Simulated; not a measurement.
## Dielectric function and optical constants of HgTe (Coloradoite)

Aim: the dielectric function of HgTe (Coloradoite), and the optical constants that follow from it. The cell comes from an older database entry, whose edges can differ from later determinations, mostly by under a per cent.

Program: an electronic-structure code. Level of theory: DFT, PBE, plane-wave PAW, default files, scalar-relativistic, independent-particle optical response without local fields. Results are calculated unless marked as measured.

The database entry behind the starting cell differs from later determinations by our own check (about 0.5 % short), so it need not match the best structure at ambient conditions.

### 1. Starting point

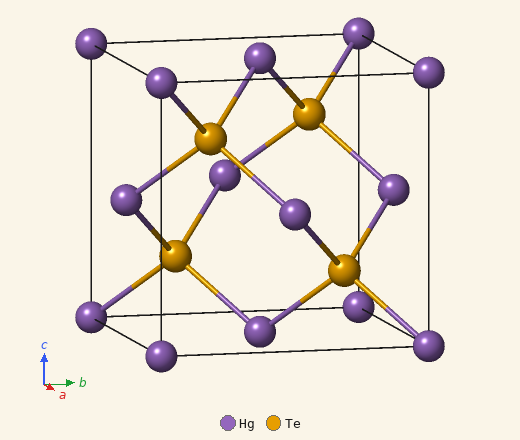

The cell as given, slightly off an axis (mercury purple, tellurium orange). This picture shows the conventional cell, with its axes. Bonds to atoms that aren't drawn are left out. Some periodic images of atoms are drawn too.

Coordinates:

```cif
data_structure
_symmetry_space_group_name_H-M 'P 1'
_symmetry_Int_Tables_number 1
_cell_length_a 4.5460
_cell_length_b 4.5460
_cell_length_c 4.5460
_cell_angle_alpha 60.000
_cell_angle_beta 60.000
_cell_angle_gamma 60.000
_cell_volume 66.43
loop_
_atom_site_label
_atom_site_type_symbol
_atom_site_fract_x
_atom_site_fract_y
_atom_site_fract_z
_atom_site_occupancy
Hg1 Hg 0.00000 0.00000 0.00000 1
Te2 Te 0.75000 0.75000 0.75000 1
```

### 2. Ground state and bands

The self-consistent density comes first; it also tells whether there is a gap, which decides the occupations and the need for a Drude term.

This step: DFT, PBE, plane-wave PAW, default files, scalar-relativistic, ground state.

input.yaml reads:

```yaml
crystal:
  lattice:
    - [0.0, 3.2145, 3.2145]
    - [3.2145, 0.0, 3.2145]
    - [3.2145, 3.2145, 0.0]
  atoms:
    - { symbol: Hg, position: [0.0, 0.0, 0.0] }
    - { symbol: Te, position: [0.75, 0.75, 0.75] }
kpoints:
  mp_grid: { grid: [6, 6, 6] }
  band_path:
    path:
      - [[0.0, 0.0, 0.0], [0.5, 0.0, 0.5], [0.5, 0.25, 0.75], [0.375, 0.375, 0.75], [0.0, 0.0, 0.0], [0.5, 0.5, 0.5], [0.625, 0.25, 0.625], [0.5, 0.25, 0.75], [0.5, 0.5, 0.5], [0.375, 0.375, 0.75]]
      - [[0.625, 0.25, 0.625], [0.5, 0.0, 0.5]]
    npoints: 7
scf:
  occupations: { method: fermi_dirac, width: 0.05 }
  n_extra_bands: 6
hamiltonian:
  xc: pbe
  pseudopotentials: { kind: paw }
output:
  forces: true
  stress: true
  populations: true
  write_bands: true
  write_density: true
  write_potential: true
  elf: true
  volumetric_format: npy
```

Started as:

```
$ dft run input.yaml --threads 4 --pin off --max-ram 8192MiB --backend cpu --events-out ev --progress --plain --runs-dir out
```

Numbers of over 12 decimals in the logs are rounded to 6 here.

Log:

```text
scf.n_extra_bands = 6 over 18 filled bands (N_el = 36.0): the run solves 24 bands
Engine: dft, aarch64-unknown-linux-gnu
Pseudopotentials: kind: paw
Pseudopotential: Hg, paw, valence charge 20, recommended cutoff 420 eV (normal), Hg.paw
Pseudopotential: Te, paw, valence charge 16, recommended cutoff 420 eV (normal), Te.paw
Functional definition: PBE
  parameter kappa = 0.804
  parameter beta = 0.066725
  exchange = pbe_x(kappa = kappa, mu = beta*pi^2/3)
  correlation = pbe_c(beta = beta)
Crystal: 2 atoms, lattice volume = 66.431 Å³
Basis set: ecut = 420 eV, 1291 PW (Γ), exchange–correlation on 64×64×64 points (8 copies of the dense FFT grid, shifted against one another)
Bands: 24, of which v1, the nominal top of the filled ones, is band 18 counted from 1 (17 counted from 0)
Symmetry: 24 space group operations
Space group: F-43m (ITA 216), of the structure as read, at distance tolerance 4.1e-5 Å
k-points: 16 of 216 (time reversal used)
Non-local potential: Hg, projectors of the file, l = 0: 3, l = 1: 2, l = 2: 2, l = 3: 1
Non-local potential: Te, projectors of the file, l = 0: 2, l = 1: 2, l = 2: 2, l = 3: 2
PAW form: soft (Blöchl's): semilocal exchange-correlation on the pseudo side does not see the compensation charge
PAW one-centre angular grid: Hg, 590 points (default); XC on 64 Gauss nodes
PAW one-centre angular grid: Te, 590 points (default); XC on 64 Gauss nodes
Initial density: superposition of atomic densities (neutral atoms: chi_scale 0, normalization atom), corrected by the library's trained network
Initial wavefunctions: pseudopotential atomic-orbital guess
Functional: x = pbe(κ = 0.804, μ = 0.219515), c = pbe(β = 0.066725)
SCF iter   1: F=—  HF=-20793.646659 eV  |F-HF|=—  |Δ(HF+E_count)|=         —  Δρ=1.03e-3  dr2=1.45e-3  ethr=1.77e-3  ⟨swp⟩=6.1  Hψ=1850  notcnv=0  defer=2
preconditioner: auto → none  [insulator: Δε(μ)=0.699 eV  Ē_g=12.157 eV  σ=0.050 eV  W_gap=0.67  n_scr=14 (ndim 8)  ℏωp=19.3 eV  f_vac=0.179  D(μ)=0.13/eV (n_scr^D=0)  ε∞_Penn≈3.5]
SCF iter   2: F=—  HF=-20793.646484 eV  |F-HF|=—  |Δ(HF+E_count)|=   1.76e-4  Δρ=4.85e-4  dr2=1.75e-4  ethr=4.03e-6  ⟨swp⟩=3.4  Hψ=889  notcnv=0  defer=9
SCF iter   3: F=—  HF=-20793.646560 eV  |F-HF|=—  |Δ(HF+E_count)|=   7.66e-5  Δρ=2.14e-4  dr2=2.78e-5  ethr=4.86e-7  ⟨swp⟩=2.1  Hψ=510  notcnv=0  defer=9
SCF iter   4: F=—  HF=-20793.646607 eV  |F-HF|=—  |Δ(HF+E_count)|=   4.66e-5  Δρ=7.93e-5  dr2=4.20e-6  ethr=7.73e-8  ⟨swp⟩=2.0  Hψ=496  notcnv=0  defer=9
SCF iter   5: F=—  HF=-20793.646621 eV  |F-HF|=—  |Δ(HF+E_count)|=   1.38e-5  Δρ=1.73e-5  dr2=1.67e-7  ethr=1.17e-8  ⟨swp⟩=2.0  Hψ=507  notcnv=0  defer=9
SCF iter   6: F=-20793.646621 eV  HF=-20793.646621 eV  |F-HF|=2.25e-8  |Δ(HF+E_count)|=   8.98e-7  Δρ=2.71e-6  dr2=5.89e-9  ethr=2.78e-10  ⟨swp⟩=13.7  Hψ=2928  notcnv=0
SCF 1 converged in 6 iterations: F = -20793.646621 eV  dr2 = 5.89e-9
  greatest PAW one-centre occupation: 1.000 electrons in one spin orbital (limit 2), on the Hg atom at site 0 (counted from 0), in its partial waves of l = 0
NSCF: frozen V_eff on 72 k-points
SCF converged after 6 iterations
Free energy (F): -20793.646621 eV
Harris-Foulkes:  -20793.646621 eV  (|F-HF|=2.25e-8)
Internal energy: -20793.645672 eV  (E = F + TS)
E sigma→0 (E₀):  -20793.646147 eV
Entropy (-TS):   -0.000949 eV (-0.475 meV/atom)
Fermi energy:    9.044151 eV
--- Per-component energies (eV) ---
  E_band       = -763.951742
  E_kinetic    = 785.097216
  E_local      = -4768.586631  (includes V_loc(G=0)·N_el)
  E_nonlocal   = -237.964821
  E_hartree    = 2322.625492
  E_xc         = -345.116629
  E_vxc        = -367.010383  (∫ρ·V_xc dr)
  E_paw        = -14606.643440  (= ΣΔE_a)
  E_vpaw       = -820.741980  (= ΣTr[D̂ρ^β])
  E_aug_tail   = 0.000753  (compensation charges beyond the density's cutoff)
  E_ewald      = -3943.057611
  E_smearing   = -0.000949  (= −TS)
  E_closure    = 0.000000  (closes the sum)
  Σ components = -20793.646621   (vs F -20793.646621, Δ=0.00e0)
--- Forces (eV/Å), atoms counted from 1 ---
  atom   1  Hg    -0.00000000    -0.00000000     0.00000000
  atom   2  Te     0.00000000    -0.00000000    -0.00000000
  max |Σ_I F_I| component: 1.11e-16 eV/Å
--- Stress (GPa, compression-positive) ---
        4.600216       0.000000      -0.000000
        0.000000       4.600216       0.000000
       -0.000000       0.000000       4.600216
  P = ⅓ Tr σ = 4.6002 GPa (46.002 kbar)
--- Band table (eV; the first three rows and the last of 16) ---
  k-point 0: bands = [... 14 lower, 2.1072, 8.3270, 9.0080, 9.0080, 9.0080, 13.2228, 13.2228, 13.2228, ... 2 higher]
  k-point 1: bands = [... 14 lower, 2.1041, 6.6433, 8.7080, 8.7080, 9.8329, 13.2900, 13.6061, 13.6061, ... 2 higher]
  k-point 2: bands = [... 14 lower, 2.1138, 4.6266, 8.2086, 8.2086, 9.8212, 14.0128, 14.0128, 14.8721, ... 2 higher]
  k-point 15: bands = [... 14 lower, 2.7144, 3.4175, 6.3562, 6.4508, 11.7844, 12.6646, 15.4951, 15.6857, ... 2 higher]
--- Löwdin populations: 2 sites ---
  site symbol       q [e]
     0     Hg     19.0141
     1     Te     16.7374
  spilling = 0.006905 (of n_electrons = 36.000000)
```

Run time: 2.3 s. Hardware: 4 threads of Arm Neoverse V1, shared host; peak memory 0.36 GiB; 8.1 s of CPU time.

This step gave:

- free energy: -20793.6466 eV
- Fermi energy: 9.044 eV
- electrons: 36
- symmetry operations: 24
- pressure: 4.600 GPa
- volume: 66.43 Å³
- gap on the path: 0 eV

There are states at the Fermi level within the smearing, so the occupations stay smeared and the carriers get a Drude term. The cell is left with a pressure of 4.6 GPa, as it stands unrelaxed at this level.

The electronic bands at the labelled points (eV, zero at the Fermi level; # counts the bands kept):

```csv
point,#6,#7,#8,#9,#10,#11,#12,#13
Γ,-6.94,-0.72,-0.04,-0.04,-0.04,4.18,4.18,4.18
X,-6.46,-5.55,-2.38,-2.38,1.87,2.42,8.22,8.91
W,-6.29,-5.65,-2.78,-2.66,3.13,4.58,5.26,6.13
K,-6.37,-5.59,-3.03,-1.98,2.21,3.98,7.01,7.18
Γ,-6.94,-0.72,-0.04,-0.04,-0.04,4.18,4.18,4.18
L,-6.62,-5.63,-1.05,-1.05,0.68,5.00,5.00,6.80
U,-6.37,-5.59,-3.03,-1.98,2.21,3.98,7.01,7.18
W,-6.29,-5.65,-2.78,-2.66,3.13,4.58,5.26,6.13
L,-6.62,-5.63,-1.05,-1.05,0.68,5.00,5.00,6.80
K,-6.37,-5.59,-3.03,-1.98,2.21,3.98,7.01,7.18
jump to U,-6.37,-5.59,-3.03,-1.98,2.21,3.98,7.01,7.18
X,-6.46,-5.55,-2.38,-2.38,1.87,2.42,8.22,8.91
```

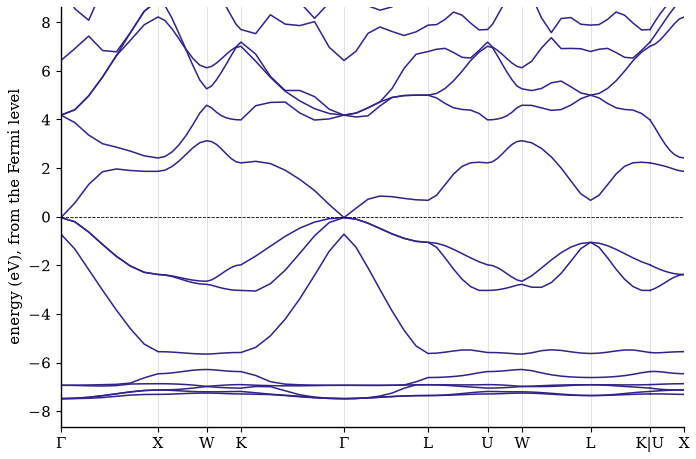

Electronic bands along the path.

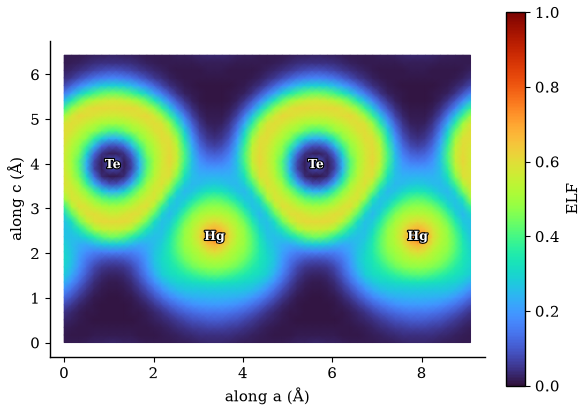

ELF in the ac plane of a cell with a along [110], b along [-110] and c along [001] of the cube at fractional y = 0.000, with atoms of Hg and Te within 0.2 Å of it. It is the smooth field of the valence electrons, not physical close to the nuclei. The map starts off the cell's origin, so that atoms lie inside it.

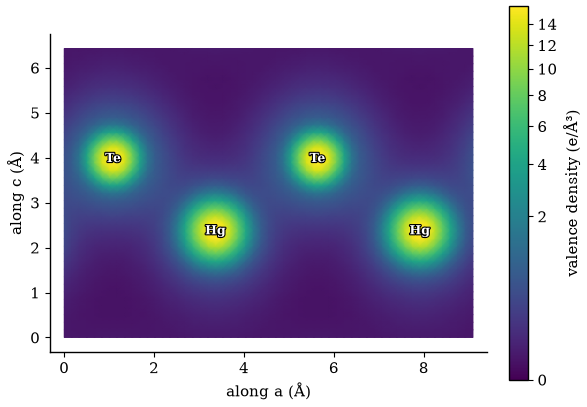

Valence density in the ac plane of a cell with a along [110], b along [-110] and c along [001] of the cube at fractional y = 0.000, with atoms of Hg and Te within 0.2 Å of it. It is the smooth field of the valence electrons, not physical close to the nuclei. The map starts off the cell's origin, so that atoms lie inside it. The colour scale is stretched toward low values.

### 3. Spectrum

With the density converged, the vertical transitions are summed over the zone.

This step: DFT, PBE, plane-wave PAW, default files, scalar-relativistic, independent-particle optical response without local fields.

input.yaml, the sections that differ from step 2:

```yaml
kpoints:
  mp_grid: { grid: [8, 8, 8] }
scf:
  occupations: { method: fermi_dirac, width: 0.05 }
output:
  optics:
    e_range: [0, 20]
    de: 0.05
    sigma: 0.1
    drude_damping: 0.05
    nscf_kmesh: { grid: [12, 12, 12] }
    bands: { spectra_wanted_up_to: 20 }
# crystal, hamiltonian: as in step 2
```

Log:

```text
[...]
Crystal: 2 atoms, lattice volume = 66.431 Å³
Basis set: ecut = 420 eV, 1291 PW (Γ)
Bands: 22, of which v1, the nominal top of the filled ones, is band 18 counted from 1 (17 counted from 0)
Symmetry: 24 space group operations
[...]
k-points: 29 of 512 (time reversal used)
[...]
SCF iter   1: F=—  HF=-20793.656969 eV  |F-HF|=—  |Δ(HF+E_count)|=         —  Δρ=1.17e-3  dr2=1.91e-3  ethr=1.77e-3  ⟨swp⟩=6.2  Hψ=3047  notcnv=0
[...]
SCF iter   8: F=-20793.656907 eV  HF=-20793.656907 eV  |F-HF|=0.00e0  |Δ(HF+E_count)|=  5.53e-10  Δρ=7.88e-8  dr2=2.45e-12  ethr=1.00e-12  ⟨swp⟩=4.0  Hψ=1738  notcnv=0
SCF 1 converged in 8 iterations: F = -20793.656907 eV  dr2 = 2.45e-12
[...]
NSCF: frozen V_eff on 72 k-points
output.optics: what the bands over the 53 summed would add to eps1, eps2 and the energy-loss function is held between a lower and an upper bound (6 Lanczos steps). eps1, eps2 and their loss function (loss_summed_bands) are given on every row as the summed bands alone make them. Along an axis, on a row where the two bounds hold the loss function to about 1 % of the greater of itself and 0.5 % of |1/eps|, its cell (loss_completed) is given, with the completed eps1 and eps2 that it is formed of (a cell that is left empty reads nan in the table and null in the record). The two bounds hold it so along every axis on all 400 rows up to 20.000 eV. [rest of the remark cut]
SCF converged after 8 iterations
Free energy (F): -20793.656907 eV
[...]
Internal energy: -20793.656353 eV  (E = F + TS)
E sigma→0 (E₀):  -20793.656630 eV
Entropy (-TS):   -0.000554 eV (-0.277 meV/atom)
Fermi energy:    9.053209 eV
[...]
--- Band table (eV; the first three rows and the last of 29) ---
  k-point 0: bands = [... 14 lower, 2.1073, 8.3248, 9.0039, 9.0039, 9.0039, 13.2215, 13.2215, 13.2215]
  k-point 1: bands = [... 14 lower, 2.1050, 7.1589, 8.8227, 8.8227, 9.6904, 13.1509, 13.4595, 13.4595]
  k-point 2: bands = [... 14 lower, 2.1060, 5.5980, 8.4420, 8.4420, 9.8903, 13.8705, 13.8705, 13.9288]
  k-point 28: bands = [... 14 lower, 2.7564, 3.3897, 6.2577, 6.3850, 12.1678, 13.6265, 14.3054, 15.1696]
```

Elapsed: 50 s, on 4 threads; peak memory 1.3 GiB.

Read-outs, printed or worked out from the files:

```
main peak of the optical conductivity above 1 eV, first axis : 4.251 eV
centre of weight of the strongest loss peak in the window    : 13.66 eV
Drude plasma energy, first axis                              : 0.3248 eV
bands summed                                                 : 53
spectra valid up to                                          : 31.06 eV
program's estimate of the k-sum error in Im epsilon          : 0.07 %
electrons in the f-sum                                       : 24.62
```

The Im ε, any direction has structure finer than the step of the table below, so its rows give means over 1 eV, whole bins alone (the curve runs from 0.3 to 20 eV). Peaks (eV: height): 1.8: 15.3, 4.2: 15.2, 5.8: 10.7.

Im ε, any direction against photon energy; means over each step:

```csv
photon energy (eV),"Im ε, any direction"
1,6.13
2,12.1
3,7.81
4,10.8
5,7.50
6,7.62
7,3.85
8,2.19
9,2.26
10,1.46
11,1.04
12,1.02
13,0.837
14,0.697
15,0.577
16,0.515
17,0.686
18,0.715
19,0.555
```

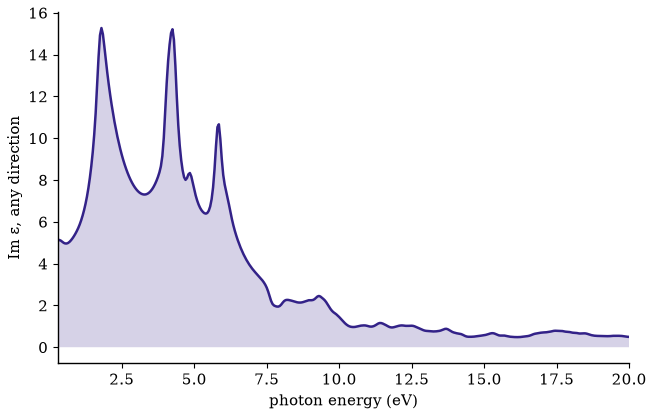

Im ε, any direction against photon energy.

Table of Re ε, any direction by photon energy:

```csv
photon energy (eV),"Re ε, any direction"
2,7.06
4,8.21
6,-2.89
8,-0.936
10,-1.06
12,0.0613
14,0.134
16,0.565
18,0.559
20,0.623
```

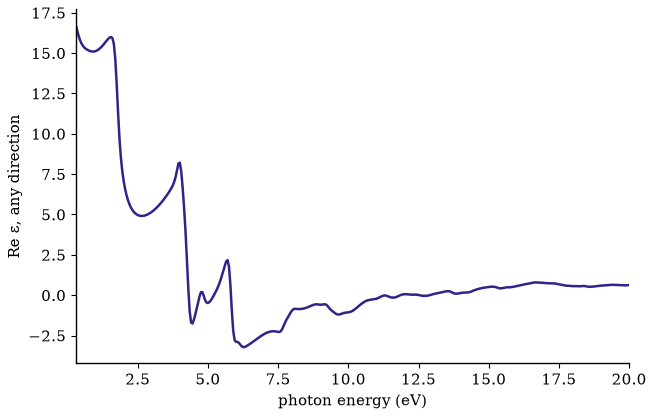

Re ε, any direction against photon energy.

[end of part 1 of 2]

[Logs are printed without paths, hosts, clocks, repeated set-up lines and the standing remarks that a program may print on its own settings, such as how far it seeks lower states.]

[Hosts, paths, dates, database ids (printed as entryN), source tags and the programs' standing remarks are cut or masked in the printed files.]
